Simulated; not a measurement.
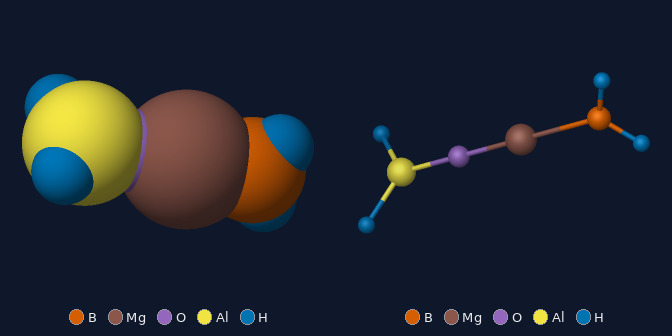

The same structure drawn twice, from different directions.

Identify the structure.

It has 8 atoms: 1 aluminium, 1 boron, 4 hydrogen, 1 magnesium and 1 oxygen (AlBH₄MgO). Coordination: 1 B trigonal planar; 1 Mg linear; 1 O linear; 1 Al trigonal planar.

The parts below concern this one geometry. Atoms keep their numbers from picture to picture. The computed structure is the end point of a PBE0-D4/def2-TZVP optimisation. No frequency run is at hand to confirm it as a minimum.

### Geometry

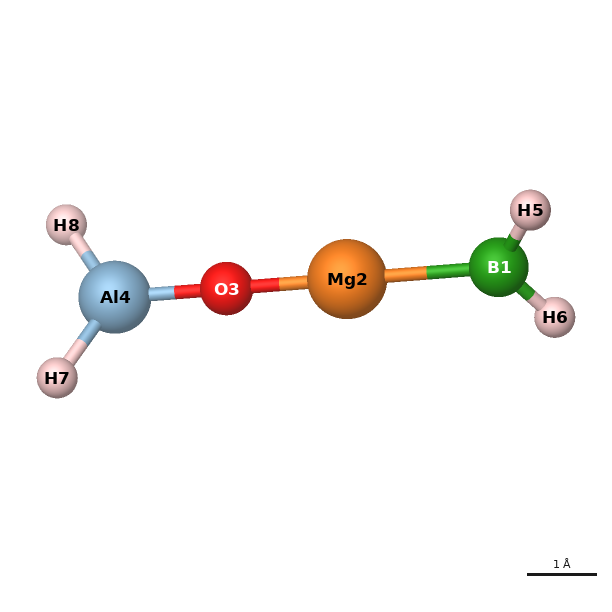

No frequency run is at hand to confirm it as a minimum.

Estimate the angles Mg2–B1–H5, H5–B1–H6, B1–Mg2–O3, Mg2–O3–Al4, O3–Al4–H7, H7–Al4–H8.

```tsv
angle	degrees
Mg2–B1–H5	123.1
H5–B1–H6	113.7
B1–Mg2–O3	180.0
Mg2–O3–Al4	179.9
O3–Al4–H7	120.0
H7–Al4–H8	120.1
```

### Dipole moment

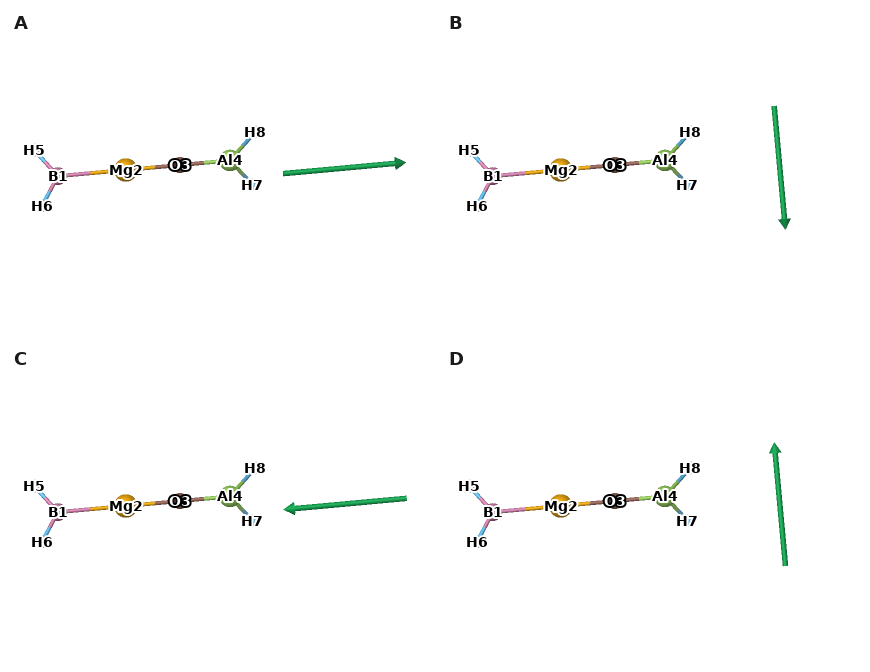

The same molecule four times, each with an arrow. No frequency run is at hand to confirm it as a minimum. Level of theory: RKS PBE0-D4/def2-TZVP.

**Which arrow points along the dipole moment, from the negative to the positive end?**

C. The dipole moment is 1.79 D; it points from the side of H7, H8 to the side of H5, H6 (the outermost atoms at the two ends).

### Electronic properties

No frequency run is at hand to confirm it as a minimum. Level of theory: RKS B3LYP-D4/def2-TZVPP.

**Estimate the dispersion correction.**

−17.8 kJ/mol.

### Charges

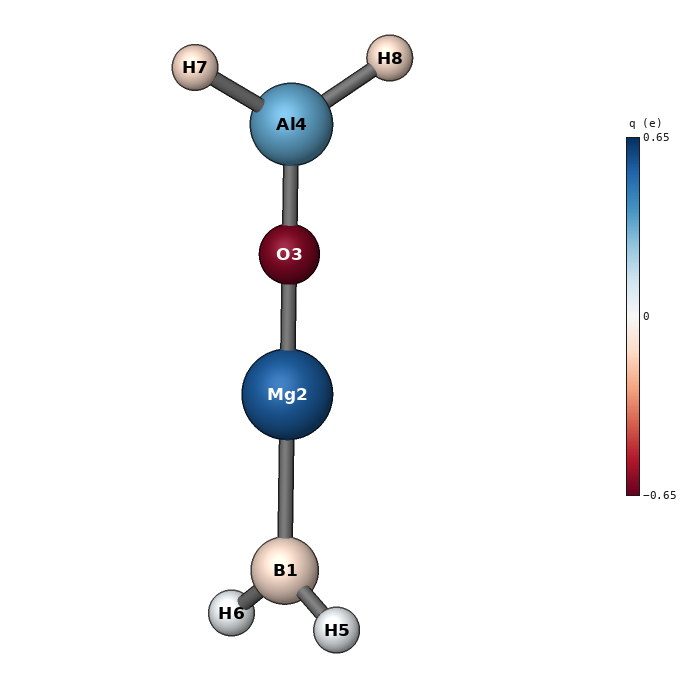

Atoms are coloured by their Mulliken charges. No frequency run is at hand to confirm it as a minimum. Method: RKS PBE0-D4/def2-TZVP.

**Which atom carries the highest charge (most positive or least negative)?**

Mg2 (0.54 e).

**And the lowest?**

O3 (−0.61 e).

List the Mulliken charges.

```csv
atom,value (e)
B1,−0.11
Mg2,0.54
O3,−0.61
Al4,0.34
H5,0.03
H6,0.03
H7,−0.11
H8,−0.11
```

Mulliken values depend strongly on the basis set and can even reverse the polarity of a bond.

Wall time of the runs with 8 atoms in the input: B3LYP-D4/def2-TZVPP, 1.1 s; PBE0-D4/def2-TZVP, 6 s. They ran on 2 threads of AMD EPYC 9R45. Launch command: `dft run in.yaml --threads 2 --pin off --events-out ev --progress --plain --max-ram 4352MiB`. This isn't a like-for-like benchmark. The hosts were shared, so the times are rough. The program was a development build.
